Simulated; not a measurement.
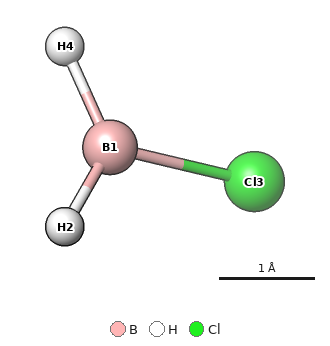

**Figure 1.** The starting structure (ball-and-stick view, seen at a tilt; atoms are numbered from 1 in the order of the input). Bond lengths as drawn: B–Cl 1.77 Å and B–H 1.17 Å.

# BH2Cl: molecular dynamics (part 1 of 4)

System: BH2Cl.
Method: RKS B3LYP-D4/STO-3G.

It belongs to a series of runs on one base structure; here: dynamics from the start. Figures and captions count atoms from 1; the log counts them from 0 in places.

Log
```
Engine: dft, aarch64-unknown-linux-gnu
Functional definition: B3LYP
  parameter a0 = 0.2
  parameter ax = 0.72
  parameter ac = 0.81
  exchange = (1 - a0 - ax)*slater_x + ax*b88_x + a0*exact_x
  correlation = (1 - ac)*vwn_rpa_c + ac*lyp_c
209 factors; integrals over basis functions are off by at most 1.1e-5 eV
mean field evaluation 1: about -13086.1781 eV, gradient 1.4e1 eV
mean field evaluation 2: about -13085.8466 eV, gradient 1.8e1 eV
mean field evaluation 4: about -13087.0495 eV, gradient 9.5e-2 eV
mean field evaluation 8: about -13087.0249 eV, gradient 5.1e-5 eV
mean field -13087.02490917 eV, -480.9392947078 hartree, gradient 1.6e-5 eV, S^2 0.000000; 0 other end points of the search recorded, 0 dependent functions left out
the calculation of the forces begins
reference -13087.02503702 eV, -480.9392994065 hartree; 12, 12 occupied and 4, 4 virtual orbitals, 209 factors
md step     0: t =     0.00 fs  T =   225.0 K  F+E_penalty+E_count = -13087.09058565 eV  E_kin = 0.116334 eV  (20 SCF iters)
these checks for a lower state are left out or cut short: starts, cluster_reference, orbital_swaps, neighbouring_geometries, increment
209 factors; integrals over basis functions are off by at most 1.1e-5 eV
mean field evaluation 16: about -13087.0115 eV, gradient 2.9e-5 eV
mean field -13087.01145294 eV, -480.9388002007 hartree, gradient 3.3e-5 eV, S^2 0.000000; 0 other end points of the search recorded, 0 dependent functions left out
the calculation of the forces begins
reference -13087.01158024 eV, -480.9388048789 hartree; 12, 12 occupied and 4, 4 virtual orbitals, 209 factors
md step     1: t =     1.00 fs  T =   207.4 K  F+E_penalty+E_count = -13087.07715704 eV  E_kin = 0.107226 eV  (19 SCF iters, 3 dispersion substeps)
[... from here on the SCF iterations and repeated set-up lines of each step are left out, up to the last step ...]
md step     2: t =     2.00 fs  T =   157.4 K  F+E_penalty+E_count = -13087.04801835 eV  E_kin = 0.081402 eV  (19 SCF iters, 3 dispersion substeps)
md step     3: t =     3.00 fs  T =   124.5 K  F+E_penalty+E_count = -13087.02914025 eV  E_kin = 0.064384 eV  (20 SCF iters, 3 dispersion substeps)
md step     4: t =     4.00 fs  T =   118.8 K  F+E_penalty+E_count = -13087.02830672 eV  E_kin = 0.061402 eV  (18 SCF iters, 3 dispersion substeps)
md step     5: t =     5.00 fs  T =   117.2 K  F+E_penalty+E_count = -13087.02599683 eV  E_kin = 0.060580 eV  (20 SCF iters, 3 dispersion substeps)
md step     6: t =     6.00 fs  T =    84.6 K  F+E_penalty+E_count = -13087.00849611 eV  E_kin = 0.043717 eV  (19 SCF iters, 3 dispersion substeps)
md step     7: t =     7.00 fs  T =    46.8 K  F+E_penalty+E_count = -13086.98736463 eV  E_kin = 0.024206 eV  (17 SCF iters, 3 dispersion substeps)
md step     8: t =     8.00 fs  T =    36.5 K  F+E_penalty+E_count = -13086.98226483 eV  E_kin = 0.018876 eV  (16 SCF iters, 3 dispersion substeps)
md step     9: t =     9.00 fs  T =    73.2 K  F+E_penalty+E_count = -13087.00179407 eV  E_kin = 0.037825 eV  (14 SCF iters, 3 dispersion substeps)
md step    10: t =    10.00 fs  T =   129.6 K  F+E_penalty+E_count = -13087.03428967 eV  E_kin = 0.067008 eV  (20 SCF iters, 3 dispersion substeps)
md step    11: t =    11.00 fs  T =   169.7 K  F+E_penalty+E_count = -13087.05550709 eV  E_kin = 0.087742 eV  (19 SCF iters, 3 dispersion substeps)
md step    12: t =    12.00 fs  T =   153.6 K  F+E_penalty+E_count = -13087.05180484 eV  E_kin = 0.079430 eV  (19 SCF iters, 3 dispersion substeps)
md step    13: t =    13.00 fs  T =   133.0 K  F+E_penalty+E_count = -13087.03973121 eV  E_kin = 0.068777 eV  (19 SCF iters, 3 dispersion substeps)
md step    14: t =    14.00 fs  T =   135.5 K  F+E_penalty+E_count = -13087.04350045 eV  E_kin = 0.070074 eV  (20 SCF iters, 3 dispersion substeps)
md step    15: t =    15.00 fs  T =   167.1 K  F+E_penalty+E_count = -13087.06029884 eV  E_kin = 0.086401 eV  (19 SCF iters, 3 dispersion substeps)
md step    16: t =    16.00 fs  T =   177.0 K  F+E_penalty+E_count = -13087.06384708 eV  E_kin = 0.091510 eV  (19 SCF iters, 3 dispersion substeps)
md step    17: t =    17.00 fs  T =   139.3 K  F+E_penalty+E_count = -13087.04384656 eV  E_kin = 0.072042 eV  (18 SCF iters, 3 dispersion substeps)
md step    18: t =    18.00 fs  T =    97.6 K  F+E_penalty+E_count = -13087.02003147 eV  E_kin = 0.050440 eV  (19 SCF iters, 3 dispersion substeps)
md step    19: t =    19.00 fs  T =    86.4 K  F+E_penalty+E_count = -13087.01457959 eV  E_kin = 0.044665 eV  (18 SCF iters, 3 dispersion substeps)
md step    20: t =    20.00 fs  T =   107.7 K  F+E_penalty+E_count = -13087.02874522 eV  E_kin = 0.055663 eV  (19 SCF iters, 3 dispersion substeps)
md step    21: t =    21.00 fs  T =   133.6 K  F+E_penalty+E_count = -13087.04568463 eV  E_kin = 0.069065 eV  (17 SCF iters, 3 dispersion substeps)
md step    22: t =    22.00 fs  T =   136.6 K  F+E_penalty+E_count = -13087.04646033 eV  E_kin = 0.070638 eV  (19 SCF iters, 3 dispersion substeps)
md step    23: t =    23.00 fs  T =   110.0 K  F+E_penalty+E_count = -13087.03062462 eV  E_kin = 0.056883 eV  (19 SCF iters, 3 dispersion substeps)
md step    24: t =    24.00 fs  T =    96.3 K  F+E_penalty+E_count = -13087.02143494 eV  E_kin = 0.049776 eV  (20 SCF iters, 3 dispersion substeps)
md step    25: t =    25.00 fs  T =   106.8 K  F+E_penalty+E_count = -13087.03099381 eV  E_kin = 0.055241 eV  (20 SCF iters, 3 dispersion substeps)
md step    26: t =    26.00 fs  T =   133.8 K  F+E_penalty+E_count = -13087.04129078 eV  E_kin = 0.069178 eV  (20 SCF iters, 3 dispersion substeps)
md step    27: t =    27.00 fs  T =   122.9 K  F+E_penalty+E_count = -13087.03348191 eV  E_kin = 0.063552 eV  (20 SCF iters, 3 dispersion substeps)
md step    28: t =    28.00 fs  T =    81.6 K  F+E_penalty+E_count = -13087.01447369 eV  E_kin = 0.042199 eV  (20 SCF iters, 3 dispersion substeps)
md step    29: t =    29.00 fs  T =    67.8 K  F+E_penalty+E_count = -13087.00527966 eV  E_kin = 0.035043 eV  (20 SCF iters, 3 dispersion substeps)
md step    30: t =    30.00 fs  T =    82.9 K  F+E_penalty+E_count = -13087.01398241 eV  E_kin = 0.042887 eV  (19 SCF iters, 3 dispersion substeps)
md step    31: t =    31.00 fs  T =   120.3 K  F+E_penalty+E_count = -13087.03178209 eV  E_kin = 0.062195 eV  (19 SCF iters, 3 dispersion substeps)
md step    32: t =    32.00 fs  T =   156.5 K  F+E_penalty+E_count = -13087.04332637 eV  E_kin = 0.080893 eV  (19 SCF iters, 3 dispersion substeps)
md step    33: t =    33.00 fs  T =   155.6 K  F+E_penalty+E_count = -13087.04011491 eV  E_kin = 0.080447 eV  (20 SCF iters, 3 dispersion substeps)
md step    34: t =    34.00 fs  T =   158.9 K  F+E_penalty+E_count = -13087.03641589 eV  E_kin = 0.082136 eV  (20 SCF iters, 3 dispersion substeps)
md step    35: t =    35.00 fs  T =   179.3 K  F+E_penalty+E_count = -13087.04695232 eV  E_kin = 0.092705 eV  (19 SCF iters, 3 dispersion substeps)
md step    36: t =    36.00 fs  T =   194.4 K  F+E_penalty+E_count = -13087.05988024 eV  E_kin = 0.100494 eV  (19 SCF iters, 3 dispersion substeps)
md step    37: t =    37.00 fs  T =   181.6 K  F+E_penalty+E_count = -13087.05358785 eV  E_kin = 0.093871 eV  (20 SCF iters, 3 dispersion substeps)
md step    38: t =    38.00 fs  T =   140.3 K  F+E_penalty+E_count = -13087.02875450 eV  E_kin = 0.072533 eV  (19 SCF iters, 3 dispersion substeps)
md step    39: t =    39.00 fs  T =    98.3 K  F+E_penalty+E_count = -13087.00737533 eV  E_kin = 0.050834 eV  (18 SCF iters, 3 dispersion substeps)
md step    40: t =    40.00 fs  T =    87.2 K  F+E_penalty+E_count = -13087.00262628 eV  E_kin = 0.045092 eV  (17 SCF iters, 3 dispersion substeps)
md step    41: t =    41.00 fs  T =    93.0 K  F+E_penalty+E_count = -13087.00857354 eV  E_kin = 0.048108 eV  (17 SCF iters, 3 dispersion substeps)
md step    42: t =    42.00 fs  T =    98.2 K  F+E_penalty+E_count = -13087.01411256 eV  E_kin = 0.050749 eV  (18 SCF iters, 3 dispersion substeps)
md step    43: t =    43.00 fs  T =    91.3 K  F+E_penalty+E_count = -13087.01221968 eV  E_kin = 0.047214 eV  (19 SCF iters, 3 dispersion substeps)
md step    44: t =    44.00 fs  T =    87.7 K  F+E_penalty+E_count = -13087.00827651 eV  E_kin = 0.045345 eV  (19 SCF iters, 3 dispersion substeps)
md step    45: t =    45.00 fs  T =   108.6 K  F+E_penalty+E_count = -13087.01684739 eV  E_kin = 0.056148 eV  (19 SCF iters, 3 dispersion substeps)
md step    46: t =    46.00 fs  T =   151.6 K  F+E_penalty+E_count = -13087.04122061 eV  E_kin = 0.078364 eV  (20 SCF iters, 3 dispersion substeps)
md step    47: t =    47.00 fs  T =   185.6 K  F+E_penalty+E_count = -13087.06105263 eV  E_kin = 0.095970 eV  (19 SCF iters, 3 dispersion substeps)
md step    48: t =    48.00 fs  T =   191.6 K  F+E_penalty+E_count = -13087.06067618 eV  E_kin = 0.099040 eV  (19 SCF iters, 3 dispersion substeps)
md step    49: t =    49.00 fs  T =   172.2 K  F+E_penalty+E_count = -13087.04807542 eV  E_kin = 0.089027 eV  (20 SCF iters, 3 dispersion substeps)
md step    50: t =    50.00 fs  T =   147.5 K  F+E_penalty+E_count = -13087.03524697 eV  E_kin = 0.076259 eV  (19 SCF iters, 3 dispersion substeps)
md step    51: t =    51.00 fs  T =   138.3 K  F+E_penalty+E_count = -13087.03006940 eV  E_kin = 0.071487 eV  (19 SCF iters, 3 dispersion substeps)
md step    52: t =    52.00 fs  T =   140.1 K  F+E_penalty+E_count = -13087.03038577 eV  E_kin = 0.072461 eV  (19 SCF iters, 3 dispersion substeps)
md step    53: t =    53.00 fs  T =   140.2 K  F+E_penalty+E_count = -13087.02609952 eV  E_kin = 0.072479 eV  (19 SCF iters, 3 dispersion substeps)
md step    54: t =    54.00 fs  T =   115.6 K  F+E_penalty+E_count = -13087.01022395 eV  E_kin = 0.059779 eV  (19 SCF iters, 3 dispersion substeps)
md step    55: t =    55.00 fs  T =    95.3 K  F+E_penalty+E_count = -13086.99205964 eV  E_kin = 0.049250 eV  (19 SCF iters, 3 dispersion substeps)
md step    56: t =    56.00 fs  T =   101.6 K  F+E_penalty+E_count = -13086.99382714 eV  E_kin = 0.052538 eV  (19 SCF iters, 3 dispersion substeps)
md step    57: t =    57.00 fs  T =   133.3 K  F+E_penalty+E_count = -13087.01688604 eV  E_kin = 0.068942 eV  (20 SCF iters, 3 dispersion substeps)
md step    58: t =    58.00 fs  T =   170.0 K  F+E_penalty+E_count = -13087.03804154 eV  E_kin = 0.087883 eV  (18 SCF iters, 3 dispersion substeps)
md step    59: t =    59.00 fs  T =   178.6 K  F+E_penalty+E_count = -13087.04379597 eV  E_kin = 0.092331 eV  (19 SCF iters, 3 dispersion substeps)
md step    60: t =    60.00 fs  T =   160.9 K  F+E_penalty+E_count = -13087.04074035 eV  E_kin = 0.083217 eV  (19 SCF iters, 3 dispersion substeps)
md step    61: t =    61.00 fs  T =   155.1 K  F+E_penalty+E_count = -13087.03807446 eV  E_kin = 0.080190 eV  (19 SCF iters, 3 dispersion substeps)
md step    62: t =    62.00 fs  T =   156.6 K  F+E_penalty+E_count = -13087.03787305 eV  E_kin = 0.080945 eV  (19 SCF iters, 3 dispersion substeps)
md step    63: t =    63.00 fs  T =   157.2 K  F+E_penalty+E_count = -13087.03694413 eV  E_kin = 0.081303 eV  (19 SCF iters, 3 dispersion substeps)
md step    64: t =    64.00 fs  T =   148.6 K  F+E_penalty+E_count = -13087.03265470 eV  E_kin = 0.076809 eV  (19 SCF iters, 3 dispersion substeps)
md step    65: t =    65.00 fs  T =   140.7 K  F+E_penalty+E_count = -13087.02235332 eV  E_kin = 0.072726 eV  (19 SCF iters, 3 dispersion substeps)
md step    66: t =    66.00 fs  T =   125.5 K  F+E_penalty+E_count = -13087.01075133 eV  E_kin = 0.064873 eV  (19 SCF iters, 3 dispersion substeps)
md step    67: t =    67.00 fs  T =   122.3 K  F+E_penalty+E_count = -13087.00746112 eV  E_kin = 0.063230 eV  (19 SCF iters, 3 dispersion substeps)
md step    68: t =    68.00 fs  T =   131.4 K  F+E_penalty+E_count = -13087.01028883 eV  E_kin = 0.067934 eV  (19 SCF iters, 3 dispersion substeps)
md step    69: t =    69.00 fs  T =   137.4 K  F+E_penalty+E_count = -13087.01082097 eV  E_kin = 0.071038 eV  (19 SCF iters, 3 dispersion substeps)
md step    70: t =    70.00 fs  T =   133.6 K  F+E_penalty+E_count = -13087.01257101 eV  E_kin = 0.069065 eV  (19 SCF iters, 3 dispersion substeps)
md step    71: t =    71.00 fs  T =   145.8 K  F+E_penalty+E_count = -13087.02125328 eV  E_kin = 0.075409 eV  (19 SCF iters, 3 dispersion substeps)
md step    72: t =    72.00 fs  T =   163.2 K  F+E_penalty+E_count = -13087.03245823 eV  E_kin = 0.084364 eV  (19 SCF iters, 3 dispersion substeps)
md step    73: t =    73.00 fs  T =   171.0 K  F+E_penalty+E_count = -13087.03885978 eV  E_kin = 0.088424 eV  (19 SCF iters, 3 dispersion substeps)
md step    74: t =    74.00 fs  T =   163.0 K  F+E_penalty+E_count = -13087.03779257 eV  E_kin = 0.084285 eV  (19 SCF iters, 3 dispersion substeps)
md step    75: t =    75.00 fs  T =   148.9 K  F+E_penalty+E_count = -13087.03365864 eV  E_kin = 0.076999 eV  (19 SCF iters, 3 dispersion substeps)
md step    76: t =    76.00 fs  T =   145.0 K  F+E_penalty+E_count = -13087.03238770 eV  E_kin = 0.074990 eV  (19 SCF iters, 3 dispersion substeps)
md step    77: t =    77.00 fs  T =   149.7 K  F+E_penalty+E_count = -13087.03532382 eV  E_kin = 0.077375 eV  (18 SCF iters, 3 dispersion substeps)
md step    78: t =    78.00 fs  T =   142.6 K  F+E_penalty+E_count = -13087.03621985 eV  E_kin = 0.073733 eV  (19 SCF iters, 3 dispersion substeps)
md step    79: t =    79.00 fs  T =   123.7 K  F+E_penalty+E_count = -13087.02665486 eV  E_kin = 0.063941 eV  (19 SCF iters, 3 dispersion substeps)
md step    80: t =    80.00 fs  T =    96.8 K  F+E_penalty+E_count = -13087.01334917 eV  E_kin = 0.050042 eV  (19 SCF iters, 3 dispersion substeps)
md step    81: t =    81.00 fs  T =    93.9 K  F+E_penalty+E_count = -13087.01219128 eV  E_kin = 0.048564 eV  (19 SCF iters, 3 dispersion substeps)
md step    82: t =    82.00 fs  T =   119.9 K  F+E_penalty+E_count = -13087.02461288 eV  E_kin = 0.061972 eV  (19 SCF iters, 3 dispersion substeps)
md step    83: t =    83.00 fs  T =   138.3 K  F+E_penalty+E_count = -13087.03565718 eV  E_kin = 0.071510 eV  (19 SCF iters, 3 dispersion substeps)
md step    84: t =    84.00 fs  T =   131.8 K  F+E_penalty+E_count = -13087.03601730 eV  E_kin = 0.068129 eV  (19 SCF iters, 3 dispersion substeps)
md step    85: t =    85.00 fs  T =   131.7 K  F+E_penalty+E_count = -13087.02981658 eV  E_kin = 0.068092 eV  (20 SCF iters, 3 dispersion substeps)
md step    86: t =    86.00 fs  T =   129.4 K  F+E_penalty+E_count = -13087.02684002 eV  E_kin = 0.066896 eV  (19 SCF iters, 3 dispersion substeps)
md step    87: t =    87.00 fs  T =   138.4 K  F+E_penalty+E_count = -13087.03131628 eV  E_kin = 0.071548 eV  (19 SCF iters, 3 dispersion substeps)
md step    88: t =    88.00 fs  T =   150.1 K  F+E_penalty+E_count = -13087.04167389 eV  E_kin = 0.077608 eV  (19 SCF iters, 3 dispersion substeps)
md step    89: t =    89.00 fs  T =   159.6 K  F+E_penalty+E_count = -13087.04666621 eV  E_kin = 0.082495 eV  (19 SCF iters, 3 dispersion substeps)
md step    90: t =    90.00 fs  T =   141.9 K  F+E_penalty+E_count = -13087.03529686 eV  E_kin = 0.073371 eV  (18 SCF iters, 3 dispersion substeps)
md step    91: t =    91.00 fs  T =   106.8 K  F+E_penalty+E_count = -13087.01694183 eV  E_kin = 0.055206 eV  (18 SCF iters, 3 dispersion substeps)
md step    92: t =    92.00 fs  T =   102.7 K  F+E_penalty+E_count = -13087.01492019 eV  E_kin = 0.053091 eV  (19 SCF iters, 3 dispersion substeps)
md step    93: t =    93.00 fs  T =   127.8 K  F+E_penalty+E_count = -13087.03033698 eV  E_kin = 0.066102 eV  (19 SCF iters, 3 dispersion substeps)
md step    94: t =    94.00 fs  T =   147.0 K  F+E_penalty+E_count = -13087.04139963 eV  E_kin = 0.076014 eV  (19 SCF iters, 3 dispersion substeps)
md step    95: t =    95.00 fs  T =   151.7 K  F+E_penalty+E_count = -13087.03715114 eV  E_kin = 0.078440 eV  (19 SCF iters, 3 dispersion substeps)
md step    96: t =    96.00 fs  T =   134.5 K  F+E_penalty+E_count = -13087.02709847 eV  E_kin = 0.069567 eV  (18 SCF iters, 3 dispersion substeps)
md step    97: t =    97.00 fs  T =   131.7 K  F+E_penalty+E_count = -13087.02702998 eV  E_kin = 0.068074 eV  (19 SCF iters, 3 dispersion substeps)
md step    98: t =    98.00 fs  T =   153.5 K  F+E_penalty+E_count = -13087.03969595 eV  E_kin = 0.079358 eV  (19 SCF iters, 3 dispersion substeps)
md step    99: t =    99.00 fs  T =   174.6 K  F+E_penalty+E_count = -13087.05260685 eV  E_kin = 0.090288 eV  (19 SCF iters, 3 dispersion substeps)
md step   100: t =   100.00 fs  T =   163.6 K  F+E_penalty+E_count = -13087.04862615 eV  E_kin = 0.084570 eV  (19 SCF iters, 3 dispersion substeps)
md step   101: t =   101.00 fs  T =   123.4 K  F+E_penalty+E_count = -13087.02416018 eV  E_kin = 0.063825 eV  (19 SCF iters, 3 dispersion substeps)
md step   102: t =   102.00 fs  T =    80.2 K  F+E_penalty+E_count = -13086.99930821 eV  E_kin = 0.041465 eV  (19 SCF iters, 3 dispersion substeps)
md step   103: t =   103.00 fs  T =    80.8 K  F+E_penalty+E_count = -13086.99838212 eV  E_kin = 0.041768 eV  (19 SCF iters, 3 dispersion substeps)
md step   104: t =   104.00 fs  T =   112.4 K  F+E_penalty+E_count = -13087.01758481 eV  E_kin = 0.058104 eV  (19 SCF iters, 3 dispersion substeps)
md step   105: t =   105.00 fs  T =   139.3 K  F+E_penalty+E_count = -13087.03100002 eV  E_kin = 0.072029 eV  (18 SCF iters, 3 dispersion substeps)
md step   106: t =   106.00 fs  T =   142.3 K  F+E_penalty+E_count = -13087.02840698 eV  E_kin = 0.073556 eV  (19 SCF iters, 3 dispersion substeps)
md step   107: t =   107.00 fs  T =   133.6 K  F+E_penalty+E_count = -13087.02276566 eV  E_kin = 0.069051 eV  (19 SCF iters, 3 dispersion substeps)
md step   108: t =   108.00 fs  T =   145.0 K  F+E_penalty+E_count = -13087.03061991 eV  E_kin = 0.074951 eV  (19 SCF iters, 3 dispersion substeps)
md step   109: t =   109.00 fs  T =   186.8 K  F+E_penalty+E_count = -13087.05260548 eV  E_kin = 0.096574 eV  (19 SCF iters, 3 dispersion substeps)
md step   110: t =   110.00 fs  T =   227.9 K  F+E_penalty+E_count = -13087.07197772 eV  E_kin = 0.117842 eV  (20 SCF iters, 3 dispersion substeps)
md step   111: t =   111.00 fs  T =   223.5 K  F+E_penalty+E_count = -13087.06773318 eV  E_kin = 0.115542 eV  (20 SCF iters, 3 dispersion substeps)
```

The B3LYP-D4/STO-3G dynamics run behind this (4 atoms in its input) took 54 s of wall time on one thread of Arm Neoverse V1, with a peak memory of 0.072 GiB. The command was `dft run input.yaml --threads 1 --pin off --max-ram 2048MiB --backend cpu --events-out ev --progress --plain --runs-dir out`. The host was shared, and the program was a development build.
